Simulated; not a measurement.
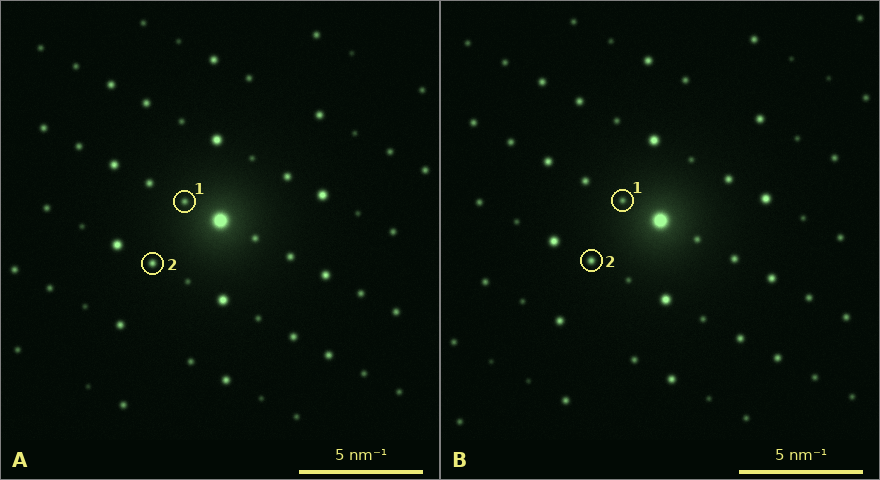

Kinematic electron diffraction patterns (300 kV, B = 0.5 Å², same scale) along [1-10] of the run's own cell, for the start and the end of one relaxation of Sn2As with DFT PBE, scalar-relativistic, plane waves, PAW. k mesh 6×6×6. The start is a generated model structure, and the relaxation ends in the nearest stationary point of its symmetry, not necessarily the ground state. Spot 1 is 0 0 -1 and spot 2 is 1 1 -1 in both.

Start structure:

```
Sn As
1.0
     7.22793    0.00000    0.00000
    -3.61397    6.25957    0.00000
     0.00000    0.00000    5.83518
Sn As
6 3
Direct
  0.36592 0.00000 0.20097
  0.00000 0.36592 0.20097
  0.63408 0.63408 0.20097
  0.00000 0.63408 0.79903
  0.63408 0.00000 0.79903
  0.36592 0.36592 0.79903
  0.33333 0.66667 0.50000
  0.66667 0.33333 0.50000
  0.00000 0.00000 0.00000
```

Which pattern belongs to the start structure, and which to the relaxed one?

B is the start: its cell gives d(1) = 5.835 Å, d(2) = 3.072 Å and an angle of 58.2°. A is the relaxed structure, with d(1) = 6.172 Å (+5.8 %), d(2) = 3.062 Å (-0.3 %) and 60.3°.

What did the relaxation do to the structure and the energy?

The volume changed by +0.7 % to 29.54 Å³ an atom; with the mean shift removed, the atoms moved by up to 0.06 Å relative to the cell; the space group stayed P-31m (No. 162); the free energy fell by 4.3 meV an atom. Relaxed cell: a = 7.053 Å, b = 7.053 Å, c = 6.172 Å, α = 90.00°, β = 90.00°, γ = 120.00°.

Run time: the PBE cell relaxation behind this (9 atoms in its input) needed 12 min of wall time on one thread (processor not recorded). Command: `dft run input.yaml --threads 1 --pin off --max-ram 2560MiB --backend cpu --events-out ev --progress --plain --runs-dir out`. The program was a development build.
